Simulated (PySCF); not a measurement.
## Electronic structure of C₂H₁₀FNSi₃ in real space

```xyz
17

N    -2.3434    0.3316    1.1735
Si   -2.1030   -0.8702   -0.0380
Si   -0.1047   -0.3863   -1.0818
C     1.1266    0.3899    0.1393
Si    2.5455   -0.5981    0.8804
C     0.9501    1.6422    0.5173
F    -0.0746    2.4004    0.0439
H    -3.1555    0.2776    1.7674
H    -2.1493    1.2952    0.9539
H    -2.1282   -2.1255    0.7241
H    -3.2029   -0.9706   -1.0207
H     0.5785   -1.5754   -1.6156
H    -0.2149    0.5498   -2.2120
H     3.3461    0.2585    1.7596
H     1.9869   -1.7162    1.6442
H     3.3847   -1.1085   -0.2052
H     1.5511    2.2178    1.2091
```

Geometry: GFN2-xTB.

Level of theory: wB97X-D/def2-SVPD, SCF density, gas phase (PySCF 2.14.0).

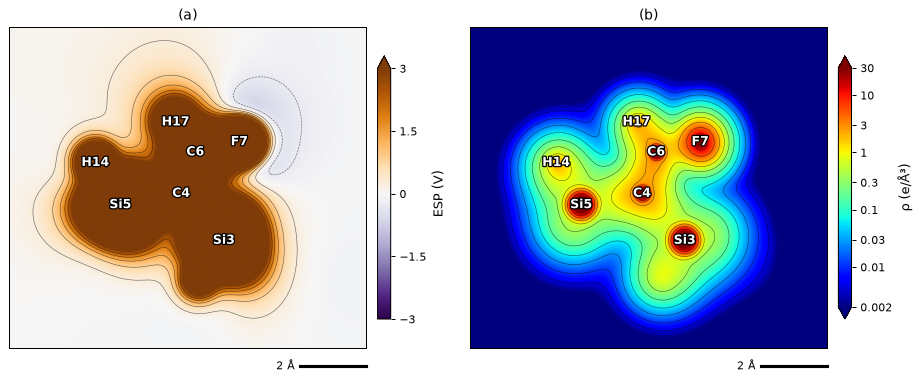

Figure 1. (a) electrostatic potential; (b) total electron density on the plane of atoms C4, C6 and F7.

**What do the fields say about this system?**

- Atoms in the plane: Si, C, F and H.
- C–C (1.32 Å): ρ at the midpoint is about 2.3 e/Å³.
- C–F (1.36 Å): ρ at the midpoint is about 2.2 e/Å³, with its minimum of 1.6 e/Å³ about 0.5 Å from C.
- C–Si (1.88 Å): ρ is about 0.92 e/Å³ halfway.
- C–H (1.08 Å): the density is about 2.1 e/Å³ at the midpoint.
- In this plane, outside the dense part of the molecule, the potential is most negative (−0.6 V) near F7.

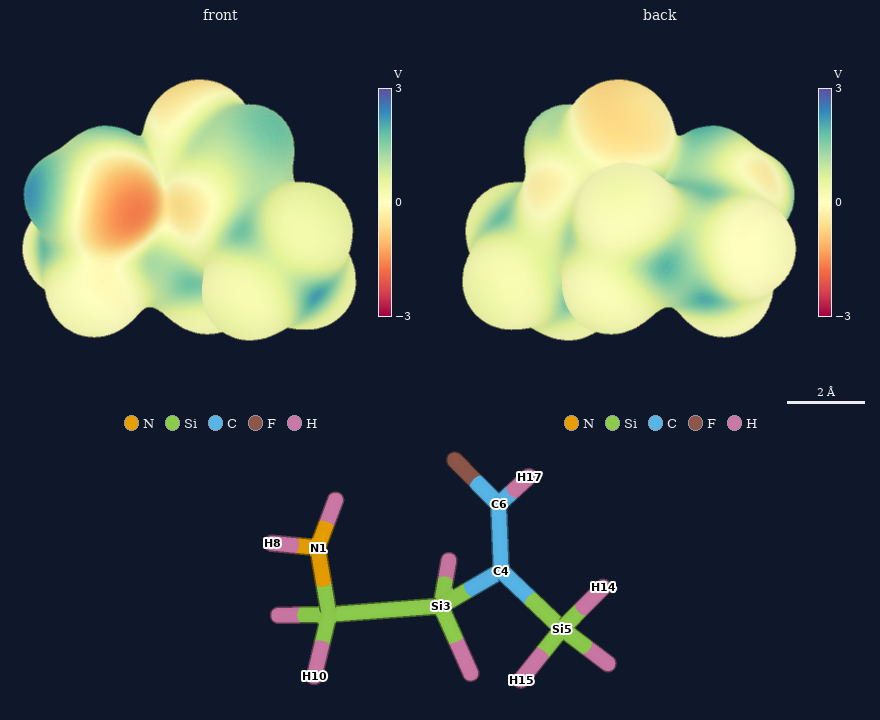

Figure 2. The electrostatic potential painted on the density surface at 0.004 e/bohr³, seen from the front and from behind; red is negative and blue positive. The bare structure is drawn below in the same view.

**Describe the electrostatic potential map.**

The most negative region (about −1.6 V) lies over N1, the most positive (about +2.1 V) over Si5 and H8. N1 is a likely acceptor of a hydrogen bond.

**What dipole moment does the calculation give?**

Its dipole moment is 0.95 D.

Timing: the TDDFT wB97X-D/def2-SVPD run behind this (17 atoms in its input) needed 1.9 min (wall time) on one thread of Arm Neoverse N1, with a peak memory of 1.1 GiB. The host was shared, so the time is rough.
